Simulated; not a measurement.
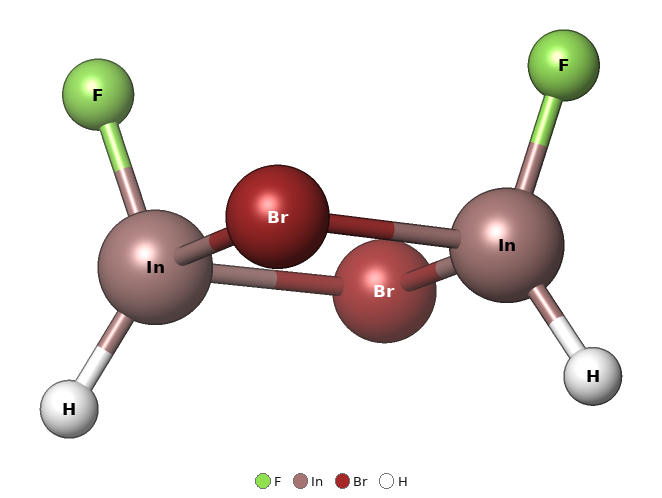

The picture shows the input geometry.

The calculation was set up as follows.

```yaml
crystal:
  periodic: [false, false, false]
  atoms:
    - {symbol: F, position_ang: [1.349509, 2.493161, -1.039563]}
    - {symbol: In, position_ang: [-0.064907, 1.227272, -1.413573]}
    - {symbol: Br, position_ang: [1.149801, -1.106931, -1.020437]}
    - {symbol: In, position_ang: [-0.103879, -1.329192, 1.315696]}
    - {symbol: F, position_ang: [1.297967, -0.893341, 2.575771]}
    - {symbol: Br, position_ang: [-1.280580, 1.027977, 0.944613]}
    - {symbol: H, position_ang: [-1.145007, 1.194438, -2.713795]}
    - {symbol: H, position_ang: [-1.202904, -2.613384, 1.351307]}
basis:
  gaussian: {orbitals: def2-SVP}
hamiltonian: {xc: {name: r2SCAN}}
correlation: {method: rpa}
md: {timestep: 0.5 fs, n_steps: 20, ensemble: nve, temperature: 1000, initial_velocities: maxwell_boltzmann, seed: 300}
```

Command:

```sh
dft run in.yaml --threads 4 --pin off --events-out ev --progress --plain --max-ram 10444MiB
```

Output:

```
Error: forces are implemented only for Hartree–Fock and Kohn–Sham states of molecules, for MP2, coupled cluster and FCI on these and for active spaces without a correction or with SC-NEVPT2: ask for no forces
```

The program refused the input.

The run behind this (8 atoms in its input) lasted 0.05 s of wall time on 4 threads of Arm Neoverse N1. The host was shared with other jobs. The program was a development build.
